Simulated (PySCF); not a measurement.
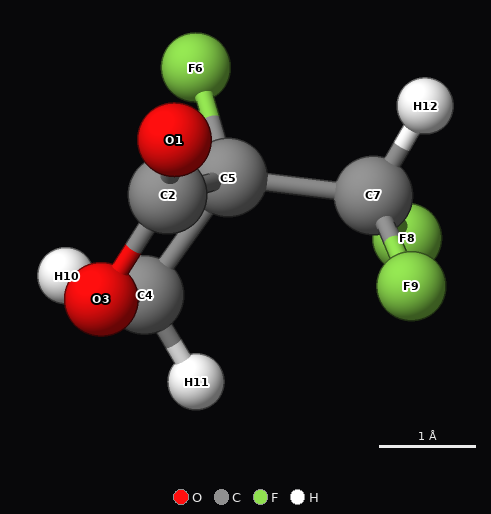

**Figure 1.** The input geometry (ball-and-stick view, seen at a tilt; atoms are numbered from 1 in the order of the input).

**Spin–spin coupling calculation, with input and output: C4H3F3O2**

The run: spin–spin coupling calculation of C4H3F3O2. Method and program: B97-2/pcseg-1 indirect spin-spin coupling, non-relativistic, gas phase (PySCF 2.14.0).

The geometry comes from this level: GFN2-xTB. It belongs to a series of runs on one base structure; here: B97-2/pcseg-1; level_shift 0.3. Figures and captions count atoms from 1; the log counts them from 0 in places.

**Input file**
```
{"job": {"kind": "j", "xc": "B97-2", "basis": "pcseg-1", "scf": {"level_shift": 0.3}}, "charge": 0, "multiplicity": 1}
O      0.931224     2.217491     0.809522
C      0.922291     1.096250     0.443839
O      1.850029     0.353953    -0.186466
C      1.042913    -0.838216    -0.192361
C     -0.107824    -0.070023     0.481019
F     -0.457141    -0.512149     1.725980
C     -1.381287     0.132104    -0.342495
F     -1.868446    -1.057713    -0.756510
F     -1.101754     0.836969    -1.457436
H      1.481561    -1.623281     0.424111
H      0.850501    -1.191301    -1.205900
H     -2.160868     0.655231     0.230671
```

The first line tells a small driver script what to run in PySCF; the rest is the geometry in Å.

Run as:
```bash
OMP_NUM_THREADS=1 python <driver script> task.json out
```

**The program's output**
```
final grid: 118176 points
cycle   1  E = -603.4677432144  dE =  1.866e+00  |g| = 1.368e+00  |ddm| = 3.551e+00
cycle   2  E = -603.4488766430  dE =  1.887e-02  |g| = 1.553e+00  |ddm| = 1.871e+00
cycle   3  E = -603.8199604024  dE = -3.711e-01  |g| = 3.917e-01  |ddm| = 6.539e-01
cycle   4  E = -603.8480516247  dE = -2.809e-02  |g| = 1.020e-01  |ddm| = 2.471e-01
cycle   5  E = -603.8502347930  dE = -2.183e-03  |g| = 2.039e-02  |ddm| = 1.020e-01
cycle   6  E = -603.8503343586  dE = -9.957e-05  |g| = 8.122e-03  |ddm| = 3.438e-02
cycle   7  E = -603.8503484886  dE = -1.413e-05  |g| = 2.420e-03  |ddm| = 1.143e-02
cycle   8  E = -603.8503500574  dE = -1.569e-06  |g| = 7.884e-04  |ddm| = 4.081e-03
cycle   9  E = -603.8503502840  dE = -2.266e-07  |g| = 2.440e-04  |ddm| = 1.662e-03
cycle  10  E = -603.8503503217  dE = -3.766e-08  |g| = 1.038e-04  |ddm| = 7.299e-04
cycle  11  E = -603.8503503296  dE = -7.951e-09  |g| = 4.561e-05  |ddm| = 3.261e-04
cycle  12  E = -603.8503503312  dE = -1.629e-09  |g| = 2.400e-05  |ddm| = 1.482e-04
cycle  13  E = -603.8503503316  dE = -4.031e-10  |g| = 9.570e-06  |ddm| = 7.042e-05
level shift removed, Fock matrix diagonalised once more
converged SCF energy = -603.8503503316

Indirect spin-spin couplings (Hz)
  i      j    bonds     total        FC       PSO       DSO        SD
  0 O    5 F    3      4.891    -1.683     5.503     0.076     0.996
  0 O    7 F    4      0.638    -0.729     0.783     0.174     0.410
  0 O    8 F    4     -1.083    -0.689    -0.571    -0.005     0.182
  1 C    5 F    2     20.017    22.261    -3.231     0.255     0.731
  1 C    7 F    3     13.333    13.842    -0.117    -0.177    -0.214
  1 C    8 F    3     -1.262    -1.274    -0.305     0.389    -0.073
  1 C    9 H    3      1.566     1.793    -0.018    -0.208         -
  1 C   10 H    3      4.494     4.739    -0.004    -0.241         -
  1 C   11 H    3      0.412     0.362    -0.048     0.099         -
  2 O    5 F    3      6.427     0.494     4.918     0.136     0.879
  2 O    7 F    4     -0.433    -0.424    -0.687     0.132     0.547
  2 O    8 F    4     -0.272     0.112    -0.261    -0.019    -0.104
  2 O    9 H    2     -6.064    -5.639    -0.478     0.052         -
  2 O   10 H    2     -7.426    -7.028    -0.434     0.036         -
  3 C    5 F    2     24.667    21.800     1.113     0.083     1.670
  3 C    7 F    3      6.598     7.134    -0.631     0.166    -0.071
  3 C    8 F    3     -0.148    -0.220     0.259     0.110    -0.296
  3 C    9 H    1    160.991   160.395    -0.512     1.107         -
  3 C   10 H    1    155.113   154.447    -0.475     1.141         -
  3 C   11 H    3      2.902     3.039     0.260    -0.397         -
  4 C    5 F    1   -209.008  -244.428    17.952     1.294    16.174
  4 C    7 F    2     21.513    20.250    -0.534     0.283     1.514
  4 C    8 F    2     35.735    39.375    -4.097     0.316     0.141
  4 C    9 H    2     -2.373    -2.470    -0.038     0.134         -
  4 C   10 H    2      1.371     1.256    -0.055     0.171         -
  4 C   11 H    2      3.527     3.489    -0.227     0.264         -
  5 F    6 C    2     33.646    36.233    -3.088     0.318     0.183
  5 F    7 F    3    -16.760    -2.245   -11.119     0.008    -3.405
  5 F    8 F    3      2.628     0.567   -14.213    -1.267    17.541
  5 F    9 H    3      9.361     8.562     0.618     0.582    -0.399
  5 F   10 H    3     10.824    10.968     1.268    -1.376    -0.036
  5 F   11 H    3      5.037     4.375     0.558     0.684    -0.581
  6 C    7 F    1   -231.642  -230.507   -12.978     1.246    10.597
  6 C    8 F    1   -223.745  -224.758   -11.444     1.266    11.191
  6 C    9 H    3      0.754     0.811     0.174    -0.232         -
  6 C   10 H    3      1.468     1.405    -0.225     0.289         -
  6 C   11 H    1    185.996   185.307    -0.915     1.604         -
  7 F    8 F    2    343.377   137.344   125.381    -0.181    80.833
  7 F    9 H    4     -0.286     0.163     0.089    -0.387    -0.150
  7 F   10 H    4      0.859     0.677    -0.720     1.155    -0.253
  7 F   11 H    2     50.906    53.677     0.791    -0.597    -2.965
  8 F    9 H    4      0.360     0.774     1.065    -1.362    -0.118
  8 F   10 H    4      1.922     1.975    -0.890     1.022    -0.185
  8 F   11 H    2     46.701    49.261     0.969    -0.562    -2.966
  9 H   10 H    2     -5.479    -5.104     1.576    -1.951         -
 10 H   11 H    4     -0.878    -0.275     1.158    -1.761         -
```

**Summary**

```tsv
quantity	value
outcome	converged
total energy	−603.850350 hartree
HOMO	−8.53 eV
LUMO	−1.06 eV
dipole moment	2.65 D
hardware	1 CPU thread, shared host
wall time	23 s
peak memory	0.82 GiB
```

**Remarks**

Settings chosen away from the usual ones: B97-2/pcseg-1; level_shift 0.3.

Hardware used: one thread of Arm Neoverse V1. The machine was shared with other jobs.
